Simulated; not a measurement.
# Sc (diamond type): how the settings move a single-point run

How sensitive is a single-point run of Sc (diamond type) to its settings? A reference run comes first, then one run with altered input.

Program: an electronic-structure code. Level of theory: reference: DFT, PBEsol, all-electron LAPW, scalar-relativistic. These are calculated values, not measurements.

1 further run of the same task is left out (it didn't finish). Runs told in other sessions of the task aren't counted.

## 1. Starting point

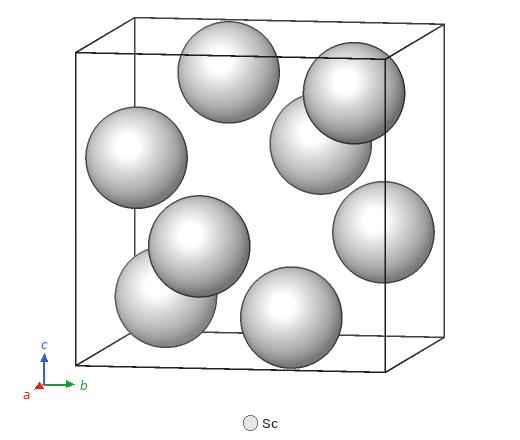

Start, viewed slightly off an axis; scandium white. The cell drawn here is the conventional one.

Coordinates:

```
Sc
1.0
     0.00000    2.63987    2.63987
     2.63987    0.00000    2.63987
     2.63987    2.63987    0.00000
Sc
2
Direct
  0.87500 0.87500 0.87500
  0.12500 0.12500 0.12500
```

## 2. Reference

input.yaml reads:

```yaml
crystal:
  lattice:
    - [0.0, 2.6398718167, 2.6398718167]
    - [2.6398718167, 0.0, 2.6398718167]
    - [2.6398718167, 2.6398718167, 0.0]
  atoms:
    - { symbol: Sc, position: [-0.125, -0.125, -0.125] }
    - { symbol: Sc, position: [0.125, 0.125, 0.125] }
kpoints:
  mp_grid: { grid: [11, 11, 11] }
scf:
  occupations: { method: fermi_dirac, width: 0.05 }
hamiltonian:
  xc: pbesol
  pseudopotentials: { kind: all_electron, lapw: { basis_error: 0.001 } }
output:
  forces: true
  stress: true
  eigenvalues: true
  populations: true
```

Started as:

```sh
> dft run input.yaml --threads 1 --pin off --max-ram 2048MiB --backend cpu --events-out ev --progress --plain --runs-dir out
```

From the output:

```text
[...]
Basis set: ecut = 328.5811708096819 eV, 531 PW (Γ), exchange–correlation at level 2
[...]
k-points: 56 of 1331
[...]
SCF iter   1: F=—  HF=-41537.835959 eV  |F-HF|=—  |Δ(HF+E_count)|=         —  Δρ=2.32e-2  dr2=2.89e-1  ethr=7.59e-4  ⟨swp⟩=2.1  Hψ=8351  notcnv=0
preconditioner: auto → Kerker (q_TF=auto, 2.743 Å⁻¹)  [metal: Δε(μ)=0.023 eV  Ē_g=2.796 eV  σ=0.050 eV  W_gap=0.12  n_scr=14 (ndim 8)  ℏωp=15.0 eV  f_vac=0.000  D(μ)=2.59/eV (n_scr^D=26)]
SCF iter   2: F=—  HF=-41537.740665 eV  |F-HF|=—  |Δ(HF+E_count)|=   9.53e-2  Δρ=1.28e-2  dr2=9.06e-2  ethr=7.59e-4  ⟨swp⟩=2.8  Hψ=4373  notcnv=0
[...]
SCF iter   6: F=—  HF=-41537.710067 eV  |F-HF|=—  |Δ(HF+E_count)|=   2.27e-5  Δρ=1.07e-4  dr2=2.62e-6  ethr=1.22e-7  ⟨swp⟩=3.0  Hψ=4294  notcnv=0
SCF iter   7: F=-41537.710069 eV  HF=-41537.710069 eV  |F-HF|=5.18e-8  |Δ(HF+E_count)|=   1.88e-6  Δρ=1.48e-5  dr2=8.06e-8  ethr=6.90e-9  ⟨swp⟩=3.0  Hψ=4358  notcnv=0
[...]
SCF converged after 7 iterations
Free energy (F): -41537.710069 eV
[...]
E sigma→0 (E₀):  -41537.701008 eV
[...]
Fermi energy:    13.348337 eV
[...]
  P = ⅓ Tr σ = 9.3368 GPa (93.368 kbar)
[...]
```

Run time: 16 s. Hardware: 1 thread of Arm Neoverse V1, shared host; peak memory 0.32 GiB.

## 3. Changing settings: occupations.method methfessel_paxton, occupations.width 0.025, hubbard.sites [{species: Sc, l: d, u_eff: 8.0}], hubbard.double_counting fll

Changes to input.yaml since step 2:

```diff
@@ -11,3 +11,3 @@
 scf:
-  occupations: { method: fermi_dirac, width: 0.05 }
+  occupations: { method: methfessel_paxton, width: 0.025 }
 hamiltonian:
@@ -15,2 +15,3 @@
   pseudopotentials: { kind: all_electron, lapw: { basis_error: 0.001 } }
+  hubbard: { sites: [{ species: Sc, l: d, u_eff: 8.0 }], double_counting: fll }
 output:
```

Started as:

```sh
> dft run input.yaml --threads 1 --pin off --max-ram 2048MiB --backend cpu --events-out ev --progress --plain --runs-dir out
```

What it wrote:

```text
Sc: projections on atomic orbitals take those of the free atom 1s2 2s2 2p6 3s2 3p6 3d1 4s2, of charge +0.00 (hamiltonian.pseudopotentials.projection_atoms)
LAPW: plane waves up to 9.287 Å⁻¹, error target 1.0e-3 eV per atom; small_component_spin mean_spin; Sc in spheres of 1.143 Å, 19 of its electrons in bands, Dirac shells []
Engine: dft
Pseudopotentials: kind: all_electron
Pseudopotential: Sc, LAPW, valence charge 19, Koelling and Harmon's equation, gaussian nucleus
Functional definition: PBEsol
  exchange = pbesol_x
  correlation = pbesol_c
Crystal: 2 atoms, lattice volume = 36.794 Å³
Basis set: ecut = 328.5811708096819 eV, 531 PW (Γ), exchange–correlation at level 2
Bands: 23, of which v1, the nominal top of the filled ones, is band 19 counted from 1 (18 counted from 0)
Symmetry: 48 space group operations
Space group: Fd-3m (ITA 227), of the structure as read, at distance tolerance 3.3e-5 Å
k-points: 56 of 1331
Non-local potential: Sc, projectors of the file, none
Initial density: superposition of atomic densities (chi_scale 0.1, normalization cell)
Initial wavefunctions: plane waves of lowest kinetic energy (no species holds an atomic orbital)
Functional: x = pbesol(κ = 0.804, μ = 0.12345679012345678), c = pbesol(β = 0.046)
iter 1 solved again at ethr=5.03e-5 eV; its pass at ethr=1.00e-1 eV (dr2=1.91e-2 eV) is discarded
SCF iter   1: F=—  HF=-41521.361920 eV  |F-HF|=—  |Δ(HF+E_count)|=         —  Δρ=1.04e-2  dr2=1.91e-2  ethr=5.03e-5  ⟨swp⟩=3.0  Hψ=8637  notcnv=0
preconditioner: auto → Kerker (q_TF=auto, 2.743 Å⁻¹)  [metal: Δε(μ)=0.011 eV  Ē_g=3.065 eV  σ=0.025 eV  W_gap=0.36  n_scr=14 (ndim 8)  ℏωp=15.0 eV  f_vac=0.000  D(μ)=6.59/eV (n_scr^D=112)]
SCF iter   2: F=—  HF=-41522.597203 eV  |F-HF|=—  |Δ(HF+E_count)|=    1.24e0  S|Δr|=    0.00e0  Δρ=1.14e-2  dr2=1.94e-2  ethr=5.02e-5  ⟨swp⟩=3.1  Hψ=4608  notcnv=0
preconditioner: auto → none  [insulator: Δε(μ)=0.025 eV  Ē_g=3.088 eV  σ=0.025 eV  W_gap=0.62  n_scr=14 (ndim 8)  ℏωp=15.0 eV  f_vac=0.000  D(μ)=3.59/eV (n_scr^D=58)  ε∞_Penn≈24.6]
SCF iter   3: F=—  HF=-41524.015461 eV  |F-HF|=—  |Δ(HF+E_count)|=    1.42e0  S|Δr|=    0.00e0  Δρ=8.77e-3  dr2=1.52e-2  ethr=5.02e-5  ⟨swp⟩=3.6  Hψ=4909  notcnv=0
SCF iter   4: F=—  HF=-41524.296640 eV  |F-HF|=—  |Δ(HF+E_count)|=   2.81e-1  S|Δr|=    0.00e0  Δρ=7.63e-3  dr2=2.92e-2  ethr=3.99e-5  ⟨swp⟩=3.2  Hψ=4683  notcnv=0
iter 5 solved again at ethr=1.56e-6 eV; its pass at ethr=3.99e-5 eV (dr2=5.93e-4 eV) is discarded
SCF iter   5: F=—  HF=-41524.305835 eV  |F-HF|=—  |Δ(HF+E_count)|=         —  Δρ=2.07e-3  dr2=5.94e-4  ethr=1.56e-6  ⟨swp⟩=2.0  Hψ=7401  notcnv=0
the basis was enlarged: its passes take 584.8 KiB over the memory plan, 1 of 1 planned eigensolver slots
SCF iter   6: F=—  HF=-41524.322935 eV  |F-HF|=—  |Δ(HF+E_count)|=   1.71e-2  S|Δr|=    0.00e0  Δρ=2.31e-4  dr2=3.05e-5  ethr=1.56e-6  ⟨swp⟩=3.2  Hψ=4542  notcnv=0
SCF iter   7: F=—  HF=-41524.322928 eV  |F-HF|=—  |Δ(HF+E_count)|=   7.26e-6  S|Δr|=    0.00e0  Δρ=8.87e-5  dr2=2.68e-6  ethr=8.03e-8  ⟨swp⟩=3.0  Hψ=4258  notcnv=0
SCF iter   8: F=—  HF=-41524.322941 eV  |F-HF|=—  |Δ(HF+E_count)|=   1.37e-5  S|Δr|=    0.00e0  Δρ=1.04e-5  dr2=2.05e-8  ethr=7.05e-9  ⟨swp⟩=3.0  Hψ=4234  notcnv=0
SCF iter   9: F=-41524.322942 eV  HF=-41524.322942 eV  |F-HF|=1.75e-10  |Δ(HF+E_count)|=   4.42e-7  S|Δr|=    0.00e0  Δρ=7.37e-7  dr2=2.95e-10  ethr=5.39e-11  ⟨swp⟩=3.1  Hψ=4347  notcnv=0
SCF 1 converged in 9 iterations: F = -41524.322942 eV  dr2 = 2.95e-10
SCF converged after 9 iterations
Stability not checked: this state was not tested for a lower state beside it, because cold or Methfessel-Paxton smearing, or corrected tetrahedra, fill the levels in a way that the test cannot read (fill_not_monotonic; see scf.lower_state_search)
Free energy (F): -41524.322942 eV
Harris-Foulkes:  -41524.322942 eV  (|F-HF|=1.75e-10)
Internal energy: -41524.322852 eV  (E = F + TS)
E sigma→0 (E₀):  -41524.322919 eV
Entropy (-TS):   -0.000090 eV (-0.045 meV/atom)
Fermi energy:    14.404850 eV
--- Per-component energies (eV) ---
  E_band       = -6475.060622
  E_kinetic    = 41909.951398
  E_xc         = -2086.712813
  E_hubbard    = 11.432944  (on-site DFT+U / exact-exchange correction)
  E_vhub       = 2.916425  (the Hubbard potential's part of the band-sum identity)
  E_electrostatic = -81358.994382  (all electrons and nuclei)
  E_smearing   = -0.000090  (= −TS)
  E_closure    = -0.000000  (closes the sum)
  E_atoms      = -41532.413946  (free atoms, spherical and without spin; not in F)
  Σ components = -41524.322942   (vs F -41524.322942, Δ=0.00e0)
  Basis errors (estimates in eV, not in F): energy 4.4e-4 per atom: plane waves 3.9e-4 (2.3e-4 summed), levels above the bands 0.0e0, relativity 2.3e-8, radial functions 4.5e-5, core shells 3.5e-14; eigenvalues (radial functions only) 6.0e-7; not estimated: angular momenta, meshes, grids; target (lapw.basis_error) 1.0e-3; muffin-tin radii Sc 1.143 Å
--- Forces (eV/Å), atoms counted from 1 ---
  atom   1  Sc     0.00000000     0.00000000     0.00000000
  atom   2  Sc    -0.00000000    -0.00000000    -0.00000000
  max |Σ_I F_I| component: 9.25e-18 eV/Å
--- Stress (GPa, compression-positive) ---
       29.665534      -0.000000      -0.000000
       -0.000000      29.665534      -0.000000
       -0.000000      -0.000000      29.665534
  P = ⅓ Tr σ = 29.6655 GPa (296.655 kbar)
--- Band table (eV; the first three rows and the last of 56) ---
  k-point 0: bands = ["-453.6971", "-453.6971", "-368.0006", "-368.0006", "-368.0006", "-368.0006", "-368.0006", "-368.0006", "-36.4852", "-34.8679", "-15.3918", "-15.3918", "-15.3918", "-13.6782", "-13.6782", "-13.6782", "8.3678", "12.2743", "12.2743", "16.9666", "16.9666", "16.9666", "19.3165"]
  k-point 1: bands = ["-453.6969", "-453.6968", "-368.0006", "-368.0006", "-368.0006", "-368.0006", "-368.0006", "-368.0006", "-36.4566", "-34.8886", "-15.4161", "-15.4161", "-15.4003", "-13.6783", "-13.6563", "-13.6563", "8.5403", "12.2787", "12.2787", "16.9498", "17.0492", "17.0492", "18.6856"]
  k-point 2: bands = ["-453.6965", "-453.6956", "-368.0007", "-368.0006", "-368.0006", "-368.0006", "-368.0006", "-368.0006", "-36.3713", "-34.9486", "-15.4790", "-15.4790", "-15.4283", "-13.6747", "-13.6001", "-13.6001", "9.0489", "12.3089", "12.3089", "16.9327", "17.1563", "17.1563", "18.0792"]
  k-point 55: bands = ["-453.6920", "-453.6911", "-368.0008", "-368.0008", "-368.0008", "-368.0007", "-368.0007", "-368.0007", "-35.6456", "-35.5182", "-16.0196", "-15.9404", "-14.7131", "-14.4432", "-13.2134", "-13.1644", "11.8948", "11.9280", "14.0516", "14.7951", "16.5229", "17.1848", "17.4627"]
Occupation matrices written to <dir>
--- Löwdin populations: 2 sites ---
  site symbol       q [e]
     0     Sc     20.9582
     1     Sc     20.9582
  spilling = 0.001991 (of n_electrons = 42.000000)
```

Wall time 22 s (1 thread of Arm Neoverse V1, shared host); peak memory 0.36 GiB.

Changing the smearing, Hubbard U and double counting of the Hubbard term moves the energy by +6.69 eV/atom (σ→0 values), and the pressure goes from 9.3 to 29.7 GPa. The U term adds an energy of its own, so the shift says nothing about which run is better. Cost: 9 SCF cycles against 7, 22 s against 16 s.

## 4. Comparison

| run | ending | energy change | pressure (GPa) | gap (eV) | force (eV/Å) | cycles | time |
| --- | --- | --- | --- | --- | --- | --- | --- |
| reference | converged | 0 | 9.3 | 0.00 | 0.00 | 7 | 16 s |
| 1: occupations.method methfessel_paxton, occupations.width 0.025, hubbard.sites [{species: Sc, l: d, u_eff: 8.0}], hubbard.double_counting fll | converged | +6.69 eV/atom (σ→0) (Hubbard term changed: no physical gain or loss) | 29.7 | 0.00 | 0.00 | 9 | 22 s |

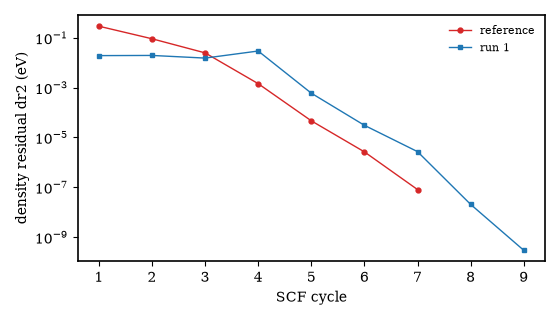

Residual by cycle in the longest SCF loop of each run; runs are numbered as in the table.

Changing the smearing, Hubbard U and double counting of the Hubbard term moves the energy by +6.69 eV/atom (σ→0 values), and the pressure goes from 9.3 to 29.7 GPa. The U term adds an energy of its own, so the shift says nothing about which run is better. Cost: 9 SCF cycles against 7, 22 s against 16 s. A changed U is a change of model: its shifts are not errors of convergence.
